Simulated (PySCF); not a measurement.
Run report: CH8OSSi2, geometry relaxation

- system: CH8OSSi2, SMILES OC([SiH3])S[SiH3]
- method: PBE0-D3(BJ)/def2-SVP geometry optimisation, gas phase (PySCF 2.14.0)

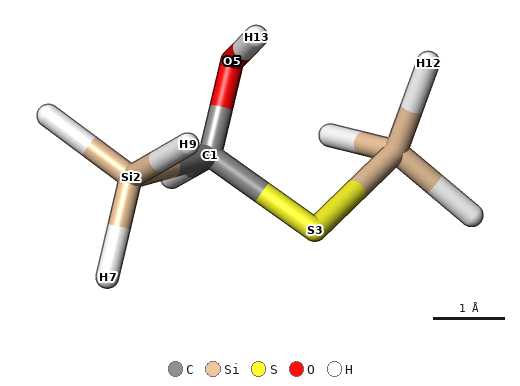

Fig. 1: The starting structure (stick view, seen at a tilt; atoms are numbered from 1 in the order of the input). Bond lengths as drawn: C–H 1.12 Å, C–O 1.38 Å, C–S 1.82 Å, C–Si 1.93 Å, H–O 0.96 Å, H–Si 1.42 to 1.46 Å and S–Si 2.20 Å.

## The input
```
{"job": {"xc": "PBE0", "basis": "def2-SVP", "d3": "d3bj", "grid": 2, "kind": "geom", "shake": 0.01}, "charge": 0, "multiplicity": 1}
C     -0.439378     0.417373    -0.063750
Si    -2.324966    -0.013828    -0.014392
S      0.421270    -0.766900    -1.144919
Si     2.436994    -0.285250    -0.404160
O      0.128617     0.488425     1.191579
H     -0.284969     1.427800    -0.515867
H     -2.836766     0.008668    -1.368548
H     -2.939544     0.981770     0.857960
H     -2.394241    -1.332696     0.619206
H      3.265099    -0.895400    -1.390083
H      2.496028     1.159443    -0.347470
H      2.584560    -0.899402     0.917646
H     -0.102494    -0.307375     1.670201
```

The first line tells a small driver script what to run in PySCF; the rest is the geometry in Å.

Launch command:
```bash
OMP_NUM_THREADS=1 python <driver script> task.json out
```

## Log
```
step   0  E = -1094.40490751  max force = 0.039361
step   1  E = -1094.41335812  max force = 0.004454
step   2  E = -1094.41364126  max force = 0.000908
step   3  E = -1094.41376553  max force = 0.001509
step   4  E = -1094.41382938  max force = 0.001516
step   5  E = -1094.41385207  max force = 0.000631
step   6  E = -1094.41386052  max force = 0.000328
optimisation converged
```

## Trajectory as extended XYZ (Å, eV, eV/Å), 7 frames, from step=0 to step=6
```
13
Properties=species:S:1:pos:R:3:forces:R:3 step=0 energy=-29780.27440
C    -0.4394    0.4174   -0.0638   -0.5371   0.7527  -0.6990
Si   -2.3250   -0.0138   -0.0144    1.3255   0.2997   0.1816
S     0.4213   -0.7669   -1.1449    0.6123  -0.3163  -0.2090
Si    2.4370   -0.2853   -0.4042   -2.0240  -0.3532   0.2242
O     0.1286    0.4884    1.1916    0.1763   0.3977   0.6834
H    -0.2850    1.4278   -0.5159   -0.2093  -0.3908   0.1711
H    -2.8368    0.0087   -1.3685   -0.4747  -0.0562  -0.7239
H    -2.9395    0.9818    0.8580   -0.4561   0.4218   0.3050
H    -2.3942   -1.3327    0.6192   -0.1652  -0.5378   0.1849
H     3.2651   -0.8954   -1.3901    1.0178  -0.4813  -0.8331
H     2.4960    1.1594   -0.3475    0.3323   0.8511   0.0204
H     2.5846   -0.8994    0.9176    0.3717  -0.1534   0.4122
H    -0.1025   -0.3074    1.6702    0.0305  -0.4340   0.2822
13
Properties=species:S:1:pos:R:3:forces:R:3 step=1 energy=-29780.50435
C    -0.4603    0.4377   -0.0092    0.0273  -0.1793   0.1186
Si   -2.3272    0.0103   -0.0390    0.0496  -0.0084   0.0599
S     0.4429   -0.7620   -1.0945   -0.1338  -0.0476  -0.0274
Si    2.4394   -0.3085   -0.4440   -0.1308   0.1190   0.2291
O     0.0485    0.4840    1.2954   -0.0853   0.0097  -0.0209
H    -0.3025    1.4369   -0.4321    0.0537   0.1600  -0.0552
H    -2.8764    0.0068   -1.4219    0.0090  -0.0136  -0.0668
H    -3.0517    1.0123    0.7963   -0.0076   0.0190  -0.0015
H    -2.4716   -1.3414    0.5823   -0.0104   0.0018   0.0049
H     3.3382   -0.9241   -1.4447    0.1126  -0.1080  -0.1706
H     2.6251    1.1685   -0.4130    0.0378   0.0638  -0.0045
H     2.7491   -0.8816    0.8979    0.0260  -0.0046  -0.0018
H    -0.1428   -0.3561    1.7341    0.0520  -0.0119  -0.0638
13
Properties=species:S:1:pos:R:3:forces:R:3 step=2 energy=-29780.51206
C    -0.4603    0.4290    0.0076    0.0140   0.0017  -0.0156
Si   -2.3273    0.0144   -0.0406   -0.0136   0.0206   0.0129
S     0.4332   -0.7766   -1.0740   -0.0224  -0.0136   0.0088
Si    2.4344   -0.2973   -0.4433   -0.0025   0.0224   0.0240
O     0.0408    0.4662    1.3134   -0.0458   0.0164   0.0107
H    -0.2901    1.4326   -0.4148    0.0121  -0.0065   0.0204
H    -2.8503    0.0078   -1.4370    0.0125  -0.0129  -0.0085
H    -3.0568    1.0278    0.7779   -0.0073   0.0029  -0.0118
H    -2.4932   -1.3334    0.5841   -0.0052   0.0043   0.0030
H     3.3220   -0.9312   -1.4593    0.0085  -0.0109  -0.0169
H     2.6232    1.1833   -0.4375   -0.0008  -0.0009  -0.0035
H     2.7713   -0.8533    0.8995    0.0039   0.0018  -0.0069
H    -0.1364   -0.3867    1.7316    0.0467  -0.0253  -0.0166
13
Properties=species:S:1:pos:R:3:forces:R:3 step=3 energy=-29780.51544
C    -0.4609    0.4170    0.0298    0.0056   0.0269  -0.0487
Si   -2.3316    0.0224   -0.0446   -0.0174   0.0159  -0.0026
S     0.4278   -0.7947   -1.0466    0.0180   0.0112   0.0283
Si    2.4340   -0.2870   -0.4484    0.0422  -0.0303  -0.0776
O     0.0305    0.4448    1.3388   -0.0228   0.0125   0.0278
H    -0.2769    1.4212   -0.3880    0.0002  -0.0309   0.0276
H    -2.8205    0.0079   -1.4544    0.0052  -0.0078   0.0130
H    -3.0692    1.0505    0.7482   -0.0007  -0.0003  -0.0129
H    -2.5265   -1.3186    0.5862   -0.0040   0.0027   0.0027
H     3.3095   -0.9321   -1.4747   -0.0276   0.0304   0.0465
H     2.6128    1.1956   -0.4696   -0.0161  -0.0161   0.0026
H     2.8012   -0.8210    0.8950   -0.0070   0.0021   0.0014
H    -0.1196   -0.4232    1.7360    0.0244  -0.0165  -0.0080
13
Properties=species:S:1:pos:R:3:forces:R:3 step=4 energy=-29780.51718
C    -0.4605    0.4038    0.0513    0.0067   0.0230  -0.0526
Si   -2.3353    0.0307   -0.0489   -0.0059   0.0023  -0.0073
S     0.4260   -0.8137   -1.0186    0.0156   0.0179   0.0269
Si    2.4359   -0.2790   -0.4573    0.0382  -0.0371  -0.0780
O     0.0182    0.4229    1.3650   -0.0091  -0.0022   0.0277
H    -0.2625    1.4075   -0.3608   -0.0048  -0.0220   0.0166
H    -2.7934    0.0056   -1.4689   -0.0043  -0.0029   0.0129
H    -3.0773    1.0766    0.7155    0.0035   0.0020  -0.0068
H    -2.5615   -1.3010    0.5906   -0.0010   0.0021   0.0030
H     3.3037   -0.9260   -1.4885   -0.0229   0.0299   0.0442
H     2.5941    1.2052   -0.4994   -0.0141  -0.0097   0.0059
H     2.8291   -0.7912    0.8870   -0.0074   0.0016   0.0048
H    -0.1058   -0.4587    1.7409    0.0054  -0.0048   0.0028
13
Properties=species:S:1:pos:R:3:forces:R:3 step=5 energy=-29780.51779
C    -0.4593    0.3954    0.0612    0.0088   0.0008  -0.0325
Si   -2.3365    0.0355   -0.0520    0.0012  -0.0026  -0.0043
S     0.4273   -0.8255   -1.0037    0.0011   0.0103   0.0149
Si    2.4386   -0.2759   -0.4642    0.0140  -0.0152  -0.0291
O     0.0094    0.4098    1.3791   -0.0033  -0.0044   0.0127
H    -0.2532    1.3982   -0.3476   -0.0017  -0.0042   0.0093
H    -2.7831    0.0024   -1.4751   -0.0064  -0.0013   0.0052
H    -3.0762    1.0941    0.6963    0.0033   0.0029  -0.0016
H    -2.5804   -1.2891    0.5957    0.0011   0.0014   0.0031
H     3.3058   -0.9168   -1.4962   -0.0055   0.0110   0.0144
H     2.5786    1.2096   -0.5117   -0.0058  -0.0010   0.0040
H     2.8439   -0.7776    0.8806   -0.0026   0.0004   0.0025
H    -0.1042   -0.4774    1.7454   -0.0042   0.0019   0.0013
13
Properties=species:S:1:pos:R:3:forces:R:3 step=6 energy=-29780.51802
C    -0.4579    0.3907    0.0629    0.0061  -0.0086  -0.0168
Si   -2.3363    0.0375   -0.0538    0.0022   0.0000  -0.0012
S     0.4294   -0.8319   -0.9984   -0.0058   0.0022   0.0047
Si    2.4406   -0.2751   -0.4672   -0.0020   0.0022   0.0059
O     0.0043    0.4036    1.3835   -0.0005  -0.0044   0.0035
H    -0.2477    1.3930   -0.3441    0.0003   0.0060   0.0033
H    -2.7834   -0.0009   -1.4764   -0.0040  -0.0016  -0.0001
H    -3.0711    1.1040    0.6880    0.0016   0.0017   0.0004
H    -2.5871   -1.2823    0.6008    0.0017   0.0005   0.0027
H     3.3102   -0.9079   -1.5001    0.0044  -0.0016  -0.0050
H     2.5691    1.2114   -0.5119   -0.0004   0.0024   0.0011
H     2.8506   -0.7748    0.8771    0.0009  -0.0008  -0.0002
H    -0.1100   -0.4845    1.7473   -0.0045   0.0020   0.0017
```

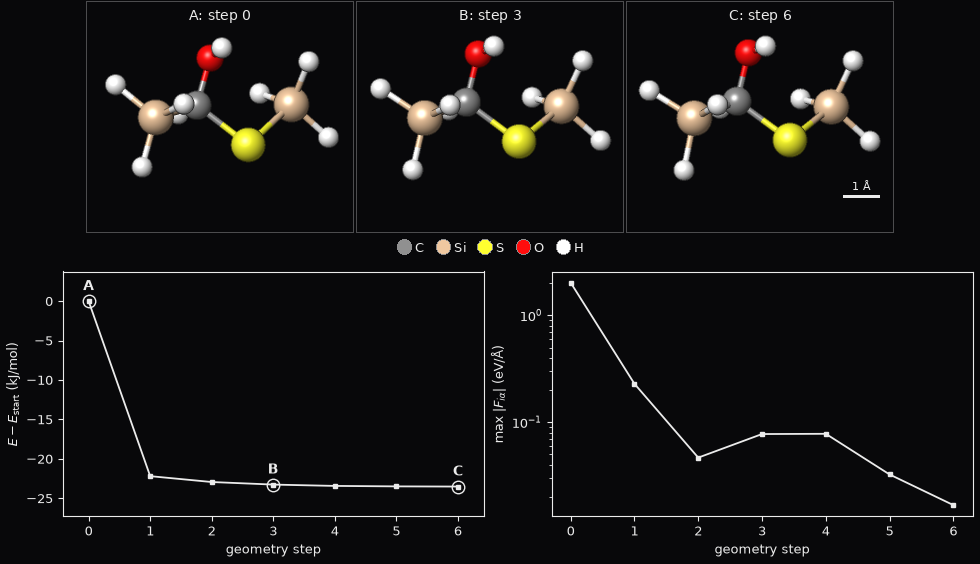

Fig. 2: Frames of the relaxation (ball-and-stick view, seen at a tilt) above the curves, on which the letters mark them (steps are counted from 0).

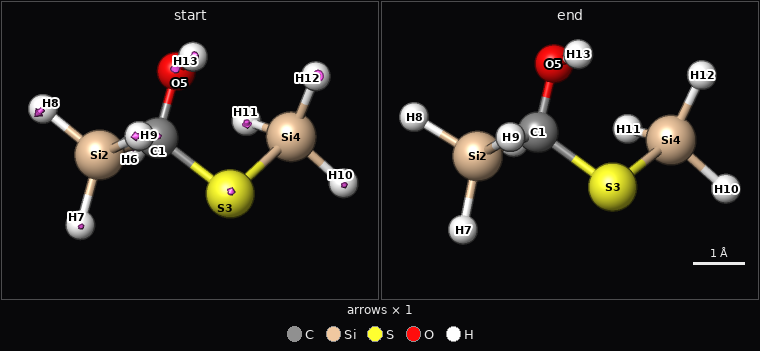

Fig. 3: Before (left) and after (right) the relaxation, at one scale (ball-and-stick view, seen at a tilt). The pink arrows give the displacements, at true length. The energy falls by 23.5 kJ/mol in 6 geometry steps. The largest force component goes from 2 to 0.017 eV/Å. The largest move after the best rigid fit is that of H12, 0.30 Å. By element the largest moves are H 0.30 Å, O 0.24 Å, S 0.17 Å, C 0.13 Å, Si 0.07 Å. Among the contacts that change: Si4–H10 1.425 → 1.491 Å, S3–Si4 2.201 → 2.153 Å, Si2–H7 1.448 → 1.492 Å, Si2–H8 1.459 → 1.493 Å. Among the angles that change: S3–Si4–H12 107.7° → 113.1°, H10–Si4–H11 115.5° → 110.6°, H10–Si4–H12 112.7° → 108.8°. (Atoms are counted from 1 in the order of the input.)

## Key numbers

- outcome: converged
- total energy: −1094.413861 hartree
- dipole moment: 0.60 D
- point group: C1
- hardware: 1 CPU thread, shared host
- wall time: 53 s
- peak memory: 0.64 GiB

Hardware used: one thread of Arm Neoverse V1. The machine was shared with other jobs.
